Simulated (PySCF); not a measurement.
# A workflow on CH5ClSi (SMILES [H][Si]([H])(C)Cl)

Aim: a geometry optimisation (HF/MINAO), then vibrational wavenumbers, then the energy (CCSD(T)/6-31G*), then quasiparticle levels (G0W0@HCTH147/aug-cc-pVDZ) of CH5ClSi. 

The results are computed with PySCF 2.14.0.

## 1. Starting point

CH5ClSi has 8 atoms, charge 0, and is taken as a singlet. SMILES: `[H][Si]([H])(C)Cl`. All atoms were displaced at random from a relaxed shape. The run starts from this shape.

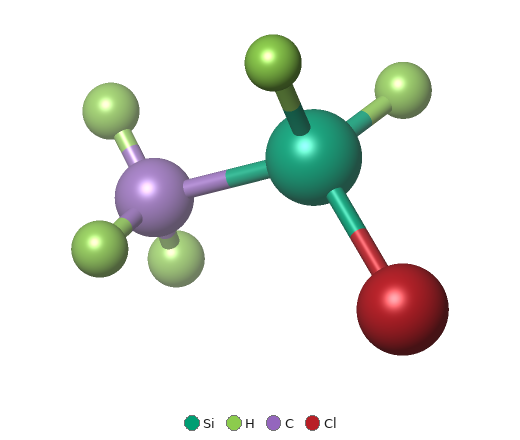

The structure, seen from a chosen angle (silicon teal, hydrogen green, carbon purple, chlorine red).

## 2. A structure relaxation at HF/MINAO (sfX2C, density fitting with def2-universal-jkfit) (run 1)

Input file input.py:

```python
# SiH2MeCl
from pyscf import gto, scf
from pyscf.geomopt.geometric_solver import kernel as optimise

mol = gto.M(
    atom=[
    ('Si', (0.480142, -0.632591, 0.224544)),
    ('H', (0.427015, -0.616088, 1.858218)),
    ('H', (1.834296, -0.711127, -0.109600)),
    ('C', (-0.458017, 0.980031, -0.290491)),
    ('H', (0.044212, 1.831190, 0.132369)),
    ('H', (-1.493802, 0.814488, 0.086943)),
    ('H', (-0.463390, 0.991104, -1.317793)),
    ('Cl', (-0.472296, -2.426249, -0.280993)),
],
    basis='minao',
    verbose=3,
    max_memory=1860,
)

myscf = scf.RHF(mol)
myscf = myscf.x2c()
myscf = myscf.density_fit(auxbasis='def2-universal-jkfit')
converged, mol_eq = optimise(myscf, maxsteps=100, convergence_set='GAU_TIGHT')
print('converged:', converged)
print(mol_eq.tostring())

myscf.reset(mol_eq)
mol = mol_eq
myscf.kernel()
etot = myscf.e_tot
print(f'total energy: {etot:.8f} hartree')
```

Command:

```bash
OMP_NUM_THREADS=1 python input.py
```

Output:

```text
convergence_set           GAU_TIGHT
maxiter                   100
----------------------------------------------------------
Custom engine selected.
Bonds will be generated from interatomic distances less than 1.20 times sum of covalent radii
24 internal coordinates being used (instead of 24 Cartesians)
Internal coordinate system (atoms numbered from 1):
Distance 1-2
Distance 1-3
Distance 1-4
Distance 1-8
Distance 4-5
Distance 4-6
Distance 4-7
Angle 2-1-3
Angle 2-1-4
Angle 2-1-8
Angle 3-1-4
Angle 3-1-8
Angle 4-1-8
Angle 1-4-5
Angle 1-4-6
Angle 1-4-7
Angle 5-4-6
Angle 5-4-7
Angle 6-4-7
Dihedral 2-1-4-5
Dihedral 2-1-4-6
Dihedral 2-1-4-7
Dihedral 3-1-4-5
Dihedral 3-1-4-6
Dihedral 3-1-4-7
Dihedral 8-1-4-5
Dihedral 8-1-4-6
Dihedral 8-1-4-7
Translation-X 1-8
Translation-Y 1-8
Translation-Z 1-8
Rotation-A 1-8
Rotation-B 1-8
Rotation-C 1-8
> ===== Optimization Info: ====
> Job type: Energy minimization
> Maximum number of optimization cycles: 100
> Initial / maximum trust radius (Angstrom): 0.100 / 0.300
> Convergence Criteria:
> Will converge when all 5 criteria are reached:
>  |Delta-E| < 1.00e-06
>  RMS-Grad  < 1.00e-05
>  Max-Grad  < 1.50e-05
>  RMS-Disp  < 4.00e-05
>  Max-Disp  < 6.00e-05
> === End Optimization Info ===

Geometry optimization cycle 1
Cartesian coordinates (Angstrom)
 Atom        New coordinates             dX        dY        dZ
  Si   0.480142  -0.632591   0.224544   -0.000000  0.000000  0.000000
   H   0.427015  -0.616088   1.858218    0.000000  0.000000  0.000000
   H   1.834296  -0.711127  -0.109600    0.000000  0.000000  0.000000
[... 4 lines of this table left out ...]
  Cl  -0.472296  -2.426249  -0.280993    0.000000  0.000000  0.000000

WARN: Mole.unit (angstrom) is changed to Bohr

converged SCF energy = -790.777326505863
--------------- DFsfX2C1eRHF_Scanner gradients ---------------
         x                y                z
0 Si     0.0546028616    -0.0577107126    -0.0735391492
1 H    -0.0024117556    -0.0005692582     0.0096328430
2 H    -0.0891203993     0.0020234938     0.0288587935
[... 4 lines of this table left out ...]
7 Cl     0.0324943360     0.0547534533     0.0230105453
----------------------------------------------
cycle 1: E = -790.777326506  dE = -790.777  norm(grad) = 0.252378
Step    0 : Gradient = 8.923e-02/1.333e-01 (rms/max) Energy = -790.7773265059
Hessian Eigenvalues: 2.30000e-02 5.00000e-02 5.00000e-02 ... 3.21002e-01 3.66115e-01 4.31819e-01

Geometry optimization cycle 2
Cartesian coordinates (Angstrom)
 Atom        New coordinates             dX        dY        dZ
  Si   0.476849  -0.650271   0.309087   -0.003293 -0.017680  0.084543
   H   0.451141  -0.637813   1.913008    0.024126 -0.021725  0.054790
   H   1.992676  -0.692320  -0.132370    0.158380  0.018807 -0.022770
[... 4 lines of this table left out ...]
  Cl  -0.550667  -2.501707  -0.321206   -0.078371 -0.075458 -0.040213
converged SCF energy = -790.832728789505
--------------- DFsfX2C1eRHF_Scanner gradients ---------------
         x                y                z
0 Si    -0.0042372685    -0.0165022370    -0.0188297406
1 H    -0.0003980180     0.0012592073     0.0008096769
2 H    -0.0059829098     0.0005330632     0.0054170548
[... 4 lines of this table left out ...]
7 Cl     0.0083575680     0.0137362757     0.0076852273
----------------------------------------------
cycle 2: E = -790.83272879  dE = -0.0554023  norm(grad) = 0.0357727
Step    1 : Displace = 1.031e-01/1.611e-01 (rms/max) Trust = 1.000e-01 (=) Grad = 1.265e-02/2.539e-02 (rms/max) E (change) = -790.8327287895 (-5.540e-02) Quality = 0.876
Hessian Eigenvalues: 2.30000e-02 5.00000e-02 5.00000e-02 ... 3.22391e-01 3.73145e-01 4.60298e-01

Geometry optimization cycle 3
Cartesian coordinates (Angstrom)
 Atom        New coordinates             dX        dY        dZ
  Si   0.482122  -0.646753   0.364372    0.005274  0.003518  0.055284
   H   0.481021  -0.669983   1.965066    0.029880 -0.032170  0.052058
   H   1.992702  -0.681694  -0.154462    0.000025  0.010626 -0.022092
[... 4 lines of this table left out ...]
  Cl  -0.560241  -2.503560  -0.358557   -0.009574 -0.001853 -0.037351
converged SCF energy = -790.835201242849
--------------- DFsfX2C1eRHF_Scanner gradients ---------------
         x                y                z
0 Si    -0.0020142754    -0.0074809451    -0.0027368823
1 H     0.0004076962     0.0005928264    -0.0001738932
2 H    -0.0009087974     0.0003376843     0.0012864387
[... 4 lines of this table left out ...]
7 Cl     0.0027356703     0.0043446320     0.0022069926
----------------------------------------------
cycle 3: E = -790.835201243  dE = -0.00247245  norm(grad) = 0.0114099
Step    2 : Displace = 4.149e-02/6.816e-02 (rms/max) Trust = 1.414e-01 (+) Grad = 4.034e-03/8.217e-03 (rms/max) E (change) = -790.8352012428 (-2.472e-03) Quality = 1.228
Hessian Eigenvalues: 2.29944e-02 5.00000e-02 5.00000e-02 ... 3.22609e-01 3.73206e-01 4.60356e-01

[... 8 lines left out ...]
converged SCF energy = -790.835466584485
[... 20 lines left out ...]
converged SCF energy = -790.835480470958
[... 20 lines left out ...]
converged SCF energy = -790.835483480723
[... 20 lines left out ...]
converged SCF energy = -790.8354839454
[... 20 lines left out ...]
converged SCF energy = -790.835484437827
[... 20 lines left out ...]
converged SCF energy = -790.835484917523
[... 20 lines left out ...]
converged SCF energy = -790.835485614882
[... 20 lines left out ...]
converged SCF energy = -790.835486200477
[... 20 lines left out ...]
converged SCF energy = -790.835486467815
[... 6 lines left out ...]
7 Cl    -0.0000011035     0.0000263695    -0.0000061688
----------------------------------------------
cycle 12: E = -790.835486468  dE = -2.67338e-07  norm(grad) = 8.97859e-05
Step   11 : Displace = 2.294e-03/3.514e-03 (rms/max) Trust = 3.000e-01 (=) Grad = 3.174e-05/5.122e-05 (rms/max) E (change) = -790.8354864678 (-2.673e-07) Quality = 1.277
Hessian Eigenvalues: 1.01157e-03 4.33726e-02 4.95889e-02 ... 3.23891e-01 3.73422e-01 4.57172e-01

Geometry optimization cycle 13
Cartesian coordinates (Angstrom)
 Atom        New coordinates             dX        dY        dZ
  Si   0.487715  -0.633712   0.383602   -0.000176 -0.000044 -0.000105
   H   0.476247  -0.696820   1.983836   -0.000287  0.000016 -0.000110
   H   1.994937  -0.667160  -0.156864   -0.000262  0.000184 -0.000185
[... 4 lines of this table left out ...]
  Cl  -0.562577  -2.492608  -0.387442    0.000463 -0.000668  0.000291
converged SCF energy = -790.835486522732
--------------- DFsfX2C1eRHF_Scanner gradients ---------------
         x                y                z
0 Si    -0.0000074545     0.0000021262     0.0000024018
1 H     0.0000050613     0.0000035422     0.0000001970
2 H     0.0000090995    -0.0000032243     0.0000034061
[... 4 lines of this table left out ...]
7 Cl    -0.0000036211     0.0000000552    -0.0000053585
----------------------------------------------
cycle 13: E = -790.835486523  dE = -5.49168e-08  norm(grad) = 2.14725e-05
Step   12 : Displace = 4.512e-04/8.719e-04 (rms/max) Trust = 3.000e-01 (=) Grad = 7.592e-06/1.141e-05 (rms/max) E (change) = -790.8354865227 (-5.492e-08) Quality = 1.225
Hessian Eigenvalues: 1.01758e-03 4.39722e-02 4.64474e-02 ... 3.23937e-01 3.73295e-01 4.57425e-01

Geometry optimization cycle 14
Cartesian coordinates (Angstrom)
 Atom        New coordinates             dX        dY        dZ
  Si   0.487674  -0.633726   0.383579   -0.000042 -0.000014 -0.000022
   H   0.476262  -0.696823   1.983816    0.000016 -0.000003 -0.000019
   H   1.994805  -0.667108  -0.157073   -0.000132  0.000052 -0.000209
[... 4 lines of this table left out ...]
  Cl  -0.562540  -2.492772  -0.387218    0.000037 -0.000164  0.000224
converged SCF energy = -790.835486527399
--------------- DFsfX2C1eRHF_Scanner gradients ---------------
         x                y                z
0 Si     0.0000014193     0.0000046791     0.0000008244
1 H     0.0000013212     0.0000009109     0.0000008974
2 H     0.0000008999    -0.0000017293     0.0000015098
[... 4 lines of this table left out ...]
7 Cl    -0.0000019807    -0.0000029814    -0.0000023282
----------------------------------------------
cycle 14: E = -790.835486527  dE = -4.6673e-09  norm(grad) = 1.14913e-05
Step   13 : Displace = 1.905e-04/2.841e-04 (rms/max) Trust = 3.000e-01 (=) Grad = 4.063e-06/7.967e-06 (rms/max) E (change) = -790.8354865274 (-4.667e-09) Quality = 1.148
Hessian Eigenvalues: 1.00130e-03 4.42657e-02 4.80616e-02 ... 3.24070e-01 3.72917e-01 4.58243e-01

Geometry optimization cycle 15
Cartesian coordinates (Angstrom)
 Atom        New coordinates             dX        dY        dZ
  Si   0.487666  -0.633732   0.383581   -0.000007 -0.000006  0.000002
   H   0.476270  -0.696845   1.983814    0.000008 -0.000023 -0.000002
   H   1.994773  -0.667082  -0.157133   -0.000032  0.000026 -0.000060
[... 4 lines of this table left out ...]
  Cl  -0.562548  -2.492787  -0.387167   -0.000008 -0.000015  0.000051
converged SCF energy = -790.835486527664
--------------- DFsfX2C1eRHF_Scanner gradients ---------------
         x                y                z
0 Si     0.0000017329     0.0000019638     0.0000005226
1 H     0.0000000526     0.0000002051    -0.0000000600
2 H    -0.0000005715    -0.0000005745     0.0000003810
[... 4 lines of this table left out ...]
7 Cl    -0.0000007231    -0.0000012798    -0.0000005308
----------------------------------------------
cycle 15: E = -790.835486528  dE = -2.64663e-10  norm(grad) = 4.50648e-06
Step   14 : Displace = 4.796e-05/7.233e-05 (rms/max) Trust = 3.000e-01 (=) Grad = 1.593e-06/2.782e-06 (rms/max) E (change) = -790.8354865277 (-2.647e-10) Quality = 0.661
Hessian Eigenvalues: 1.14989e-03 4.12855e-02 4.84563e-02 ... 3.23917e-01 3.72924e-01 4.56434e-01

Geometry optimization cycle 16
Cartesian coordinates (Angstrom)
 Atom        New coordinates             dX        dY        dZ
  Si   0.487660  -0.633735   0.383587   -0.000006 -0.000004  0.000006
   H   0.476235  -0.696880   1.983819   -0.000035 -0.000034  0.000005
   H   1.994774  -0.667051  -0.157112    0.000001  0.000030  0.000021
[... 4 lines of this table left out ...]
  Cl  -0.562522  -2.492785  -0.387202    0.000025  0.000002 -0.000035
converged SCF energy = -790.835486528086
--------------- DFsfX2C1eRHF_Scanner gradients ---------------
         x                y                z
0 Si     0.0000006729     0.0000001656     0.0000004049
1 H    -0.0000002832     0.0000000008     0.0000000035
2 H    -0.0000004604    -0.0000000560    -0.0000000505
[... 4 lines of this table left out ...]
7 Cl     0.0000000908    -0.0000000970    -0.0000002407
----------------------------------------------
cycle 16: E = -790.835486528  dE = -4.2246e-10  norm(grad) = 1.16764e-06
Step   15 : Displace = 4.671e-05/6.783e-05 (rms/max) Trust = 3.000e-01 (=) Grad = 4.128e-07/8.026e-07 (rms/max) E (change) = -790.8354865281 (-4.225e-10) Quality = 5.334
Hessian Eigenvalues: 2.26457e-03 3.89410e-02 4.72106e-02 ... 3.23844e-01 3.73031e-01 4.54281e-01

Geometry optimization cycle 17
Cartesian coordinates (Angstrom)
 Atom        New coordinates             dX        dY        dZ
  Si   0.487661  -0.633736   0.383584    0.000001 -0.000001 -0.000003
   H   0.476259  -0.696872   1.983817    0.000023  0.000008 -0.000002
   H   1.994770  -0.667060  -0.157132   -0.000004 -0.000009 -0.000020
[... 4 lines of this table left out ...]
  Cl  -0.562542  -2.492783  -0.387178   -0.000019  0.000001  0.000024
converged SCF energy = -790.835486527959
--------------- DFsfX2C1eRHF_Scanner gradients ---------------
         x                y                z
0 Si     0.0000002805    -0.0000003130    -0.0000001597
1 H    -0.0000001727     0.0000000146     0.0000000548
2 H    -0.0000001108     0.0000000280    -0.0000000821
[... 4 lines of this table left out ...]
7 Cl    -0.0000000026     0.0000002122     0.0000001649
----------------------------------------------
cycle 17: E = -790.835486528  dE = 1.27102e-10  norm(grad) = 7.77413e-07
Step   16 : Displace = 2.975e-05/4.192e-05 (rms/max) Trust = 3.000e-01 (=) Grad = 2.749e-07/4.496e-07 (rms/max) E (change) = -790.8354865280 (+1.271e-10) Quality = -4.074
Hessian Eigenvalues: 2.26457e-03 3.89410e-02 4.72106e-02 ... 3.23844e-01 3.73031e-01 4.54281e-01
Converged! =D

converged: True
Si          0.48766139       -0.63373620        0.38358427
H           0.47625880       -0.69687181        1.98381697
H           1.99476957       -0.66706042       -0.15713185
[... 4 lines of this table left out ...]
Cl         -0.56254168       -2.49278343       -0.38717790
converged SCF energy = -790.835486527959
total energy: -790.83548653 hartree
```

Wall time 21 s (1 thread of Arm Neoverse V2, shared host); peak memory 0.18 GiB.

Step by step:

| step | energy from the first frame kept (eV) | largest force (eV/Å) |
| --- | --- | --- |
| 0 | 0.0000 | 6.8525 |
| 1 | -1.5076 | 1.3058 |
| 2 | -1.5749 | 0.4225 |
| 3 | -1.5821 | 0.0887 |
| 4 | -1.5825 | 0.0291 |
| 5 | -1.5825 | 0.0092 |
| 6 | -1.5825 | 0.0051 |
| 7 | -1.5826 | 0.0054 |
| 8 | -1.5826 | 0.0088 |
| 9 | -1.5826 | 0.0105 |
| 10 | -1.5826 | 0.0076 |
| 11 | -1.5826 | 0.0026 |
| 12 | -1.5826 | 0.0006 |
| 13 | -1.5826 | 0.0004 |
| 14 | -1.5826 | 0.0001 |
| 15 | -1.5826 | 0.0000 |
| 16 | -1.5826 | 0.0000 |

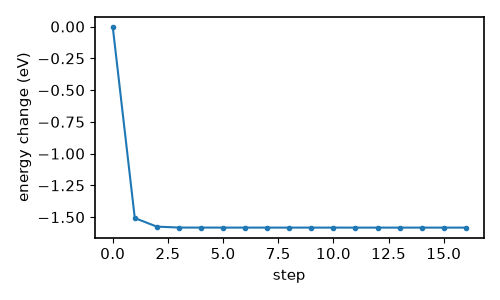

Energy along the run.

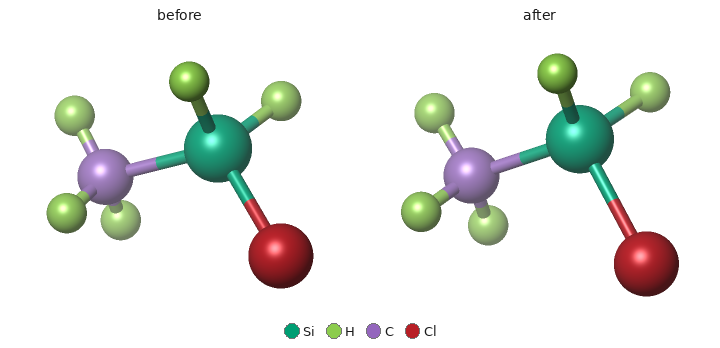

Before and after, at one scale.

After the run. Bond lengths: Si1–C4 1.944 Å, Si1–Cl8 2.270 Å, Si1–H2 1.602 Å, Si1–H3 1.602 Å, C4–H5 1.175 Å, C4–H6 1.174 Å, C4–H7 1.174 Å. Some angles: C4–Si1–Cl8 108.3°, Si1–C4–H5 110.9°, Si1–C4–H6 111.1°, Si1–C4–H7 111.1°, H2–Si1–C4 111.5°, H2–Si1–Cl8 107.7°, H3–Si1–C4 111.5°, H3–Si1–Cl8 107.7°, H5–C4–H6 107.9°, H5–C4–H7 107.9°.

## 3. Vibrational wavenumbers at HF/MINAO (sfX2C, density fitting with def2-universal-jkfit) (run 2)

Input file run.py:

```python
import numpy
from pyscf import gto, scf, symm
from pyscf.hessian import thermo

mol = gto.M(
    atom=[
    ('Si', (0.629606, 0.515336, 0.453735)),
    ('H', (0.618203, 0.452200, 2.053969)),
    ('H', (2.136714, 0.482012, -0.086980)),
    ('C', (-0.327431, 2.075114, -0.203341)),
    ('H', (0.180214, 3.067109, 0.170523)),
    ('H', (-1.440255, 2.076864, 0.170460)),
    ('H', (-0.342731, 2.098411, -1.376940)),
    ('Cl', (-0.420597, -1.343711, -0.317027)),
],
    max_memory=1860,
    basis='minao',
    charge=0,
    verbose=3,
)

mf = scf.RHF(mol)
mf = mf.x2c()
mf = mf.density_fit(auxbasis='def2-universal-jkfit')
mf.kernel()

etot = mf.e_tot
print(f'total energy: {etot:.8f} hartree')
hess = mf.Hessian().kernel()
modes = thermo.harmonic_analysis(mol, hess)
print('frequencies (1/cm)', numpy.round(modes['freq_wavenumber'], 1))
symm.geom.TOLERANCE = 1e-3  # for the symmetry number
th = thermo.thermo(mf, modes['freq_au'], 1200, 101325)
thermo.dump_thermo(mol, th)
```

Command:

```bash
OMP_NUM_THREADS=1 python run.py
```

Output:

```text
converged SCF energy = -790.835486527771
total energy: -790.83548653 hartree
frequencies (1/cm) [ 127.6  178.6  462.7  477.3  614.8  678.1  750.3  857.5  893.6  908.
 1299.8 1406.9 1411.8 2118.4 2149.7 2976.4 3146.2 3155. ]
temperature 1200.0000 [K]
pressure 101325.00 [Pa]
Rotational constants [GHz] 13.83450 3.31082 2.82965
Symmetry number 1
Zero-point energy (ZPE) 0.05379 [Eh]   141235.030 [J/mol]
                           tot       elec      trans        rot        vib
Entropy [J/mol/K]       465.576      0.000    192.432    123.306    149.837
Cv [J/mol/K]            142.781      0.000     12.472     12.472    117.838
Cp [J/mol/K]            151.096      0.000     20.786     12.472    117.838
Internal energy [J/mol]                     14966.028  14966.028 229292.670
Internal energy [Eh]   -790.73675  -790.83549
Enthalpy [J/mol]                            24943.380  14966.028 229292.670
Enthalpy [Eh]          -790.73295
Gibbs free energy [J/mol]                  -205975.526 -133000.996  49487.746
Gibbs free energy [Eh] -790.94575
```

It took 28 s on 1 thread of Arm Neoverse V2, shared host; peak memory 0.27 GiB.

(Continued in part 2 of 2.)
